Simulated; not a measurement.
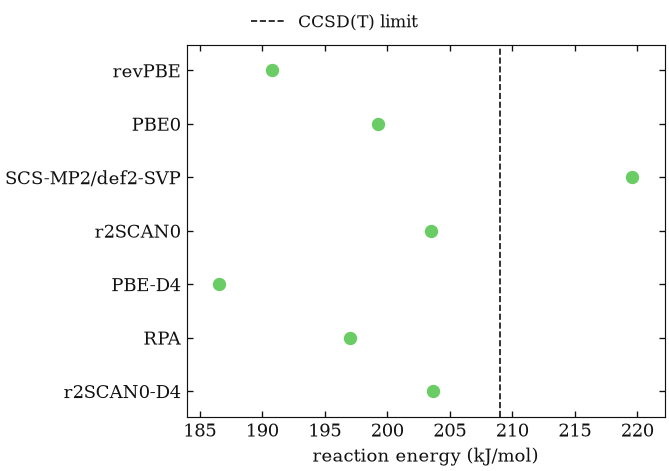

Electronic reaction energy of InHOBr₂ ([OH][In]([Br])[Br]) + CHF₃ (FC(F)F) → InH₂OBr ([OH][InH][Br]) + CBrF₃ (FC(F)(F)Br) (SMILES in brackets) at several levels (functionals in def2-TZVPP unless a basis is named), isolated molecules at PBE0-D4 triple-zeta geometries, minima by their frequencies, no zero-point or thermal terms. The line is frozen-core CCSD(T) at the basis limit (MP2 extrapolated from triple and quadruple zeta, plus CCSD(T) less MP2 in a smaller set). RPA holds a correlation term that converges slowly with the basis, so part of the distance to the limit is basis error. No dispersion term is added to revPBE, PBE0 and r2SCAN0. The distance of SCS-MP2/def2-SVP to the limit includes basis error. Core potentials past Kr. The limit lies 4.1 kJ/mol from CCSD(T)/def2-TZVPP, so the line itself is uncertain by a part of that.

Which level comes closest to the line (CCSD(T) limit), and which misses most?

Answer. Closest r2SCAN0-D4 (203.7 kJ/mol), against 209.0 kJ/mol; farthest PBE-D4 (186.6 kJ/mol).

Give the values.

Answer.
| level | kJ/mol | less CCSD(T) limit |
| --- | --- | --- |
| revPBE | 190.7 | −18.2 |
| PBE0 | 199.3 | −9.7 |
| SCS-MP2/def2-SVP | 219.5 | 10.6 |
| r2SCAN0 | 203.5 | −5.5 |
| PBE-D4 | 186.6 | −22.4 |
| RPA | 197.0 | −12.0 |
| r2SCAN0-D4 | 203.7 | −5.3 |
| CCSD(T) limit | 209.0 | 0.0 |

Note: no scalar relativity up to krypton; outer-core shells are correlated without core-valence functions, which makes the correlated values less sure; spin-orbit coupling is left out, and with In it can shift these values.
